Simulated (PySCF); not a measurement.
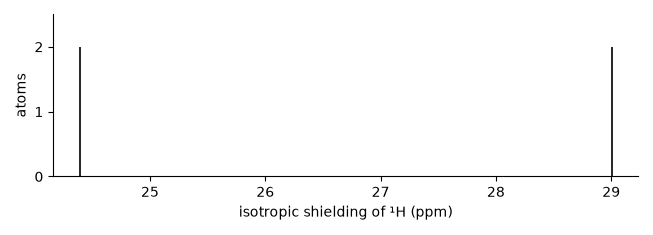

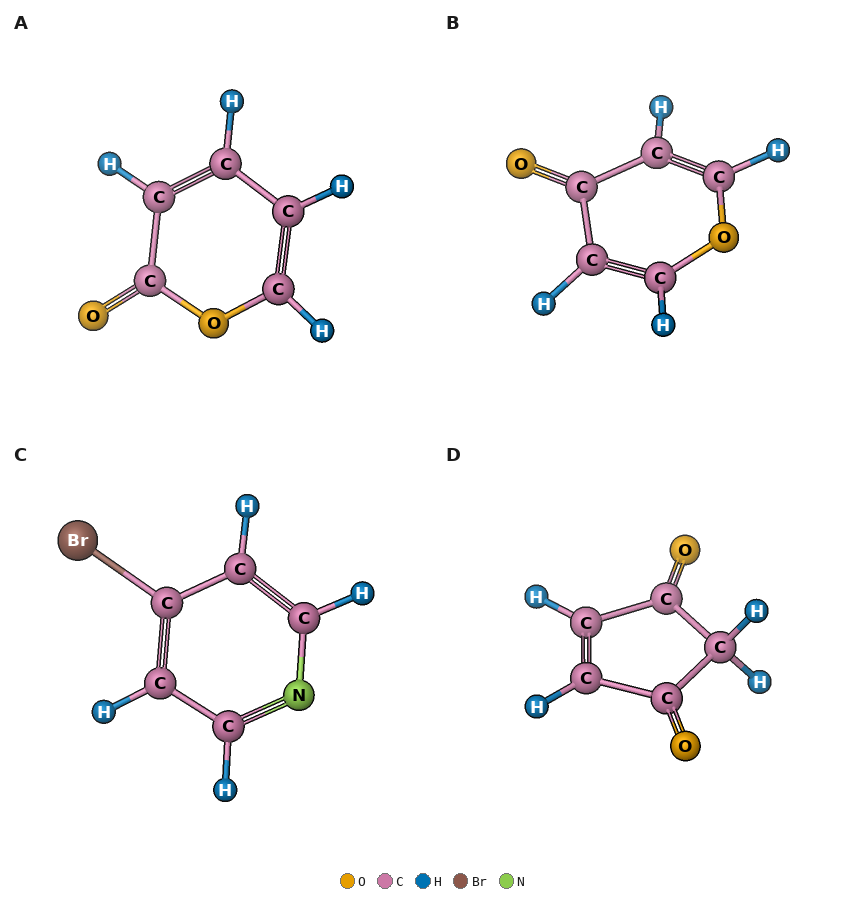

The sticks are computed shieldings of one of the molecules, for one fixed geometry (GFN2-xTB) with near-equal lines merged to their mean. Low shielding means a high chemical shift. Method: GIAO PBE0/pcSseg-1 NMR shielding, non-relativistic, gas phase (PySCF 2.14.0).

**Match the spectrum to a structure.**

D, `O=C1C=CC(=O)C1`. Its 4 H atoms give lines at 24.39 (2 atoms), 29.00 (2 atoms) ppm.

Cost: 4 timed runs behind this (PBE0/pcSseg-1 NMR shielding; inputs of 11 atoms) needed 9.2 to 16 s of wall time each, on one thread (processor not recorded).
